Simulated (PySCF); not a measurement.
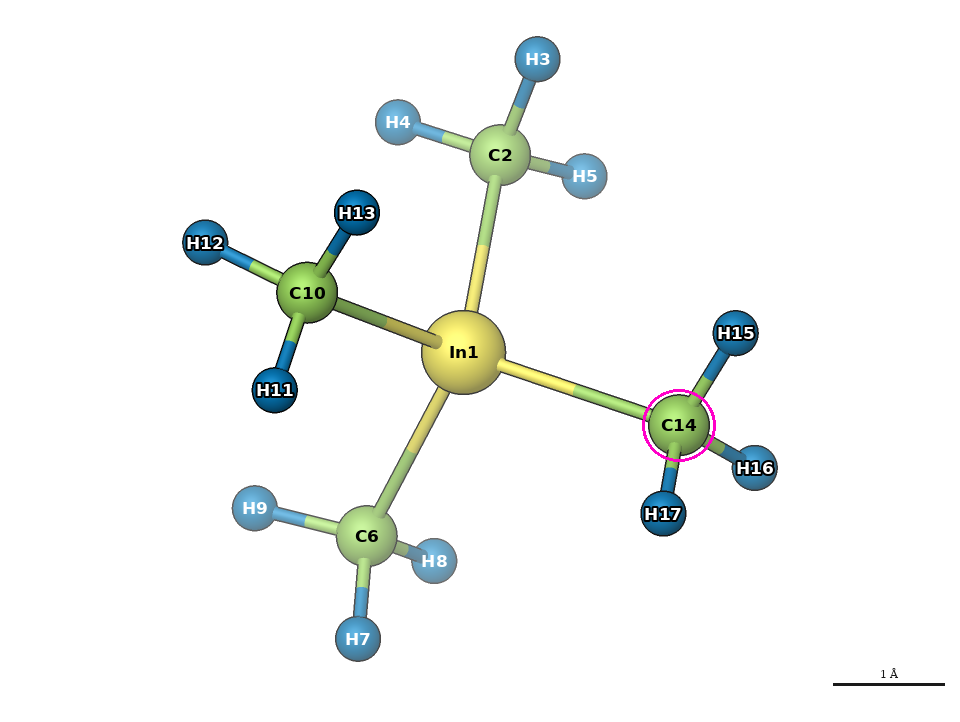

Orthographic view. Distant atoms are faded towards the background colour. The species has charge −1 and is a spin singlet. The geometry was computed by an optimisation with PBE0-D3(BJ)/def2-SVP. No frequency run is at hand to confirm it as a minimum.

Question: Which atoms are bonded to the circled atom?

Answer: The circled atom is C14; it is bonded to In1, H15, H16, H17.

Question: What is the shortest path along bonds from the circled atom to H11?

Answer: C14–In1–C10–H11, 3 bonds; through space the two are 3.92 Å apart.

Question: Of C14 and H16, which is nearer the viewer?

Answer: C14; the bond to H16 points away from the viewer, so it looks shorter than its 1.10 Å.

Cost: the PBE0-D3(BJ)/def2-SVP geometry optimisation behind this (17 atoms in its input) took 3.5 min of wall time on one thread of Intel Xeon at 2.5 GHz, with a peak memory of 0.56 GiB. The host was shared with other jobs.
